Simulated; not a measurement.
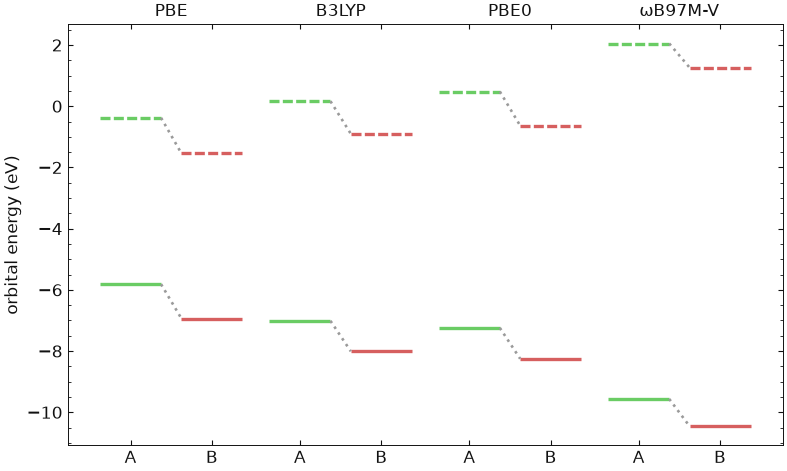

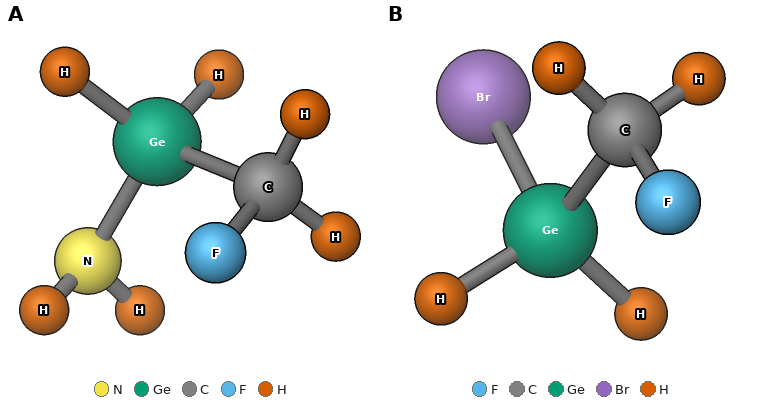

One change: A, CH₆FGeN (SMILES [NH2][GeH2][CH2]F), becomes B, CH₄BrFGe (SMILES F[CH2][GeH2][Br]). NH₂ on Ge is replaced by Br. HOMO (solid) and LUMO (dashed) computed in def2-TZVPP at PBE0-D4/def2-TZVP geometries, both minima by their frequencies, gas phase. Empty levels above zero depend strongly on the basis.

### What does the change do to HOMO and LUMO?

PBE: the HOMO falls by 1.12 eV, the LUMO falls by 1.16 eV, and the separation goes from 5.44 to 5.40 eV. B3LYP: the HOMO falls by 1.00 eV, the LUMO falls by 1.06 eV, and the separation goes from 7.18 to 7.11 eV. PBE0: the HOMO falls by 1.01 eV, the LUMO falls by 1.11 eV, and the separation goes from 7.72 to 7.62 eV. ωB97M-V: the HOMO falls by 0.89 eV, the LUMO falls by 0.78 eV, and the separation goes from 11.61 to 11.72 eV.

### Do the functionals agree on the effect?

They agree on the direction for both levels; the HOMO shift lies between −1.12 and −0.89 eV and the LUMO shift between −1.16 and −0.78 eV, while the separations themselves differ by up to 6.3 eV between functionals.

Known limits of this run: one conformer of each flexible molecule.
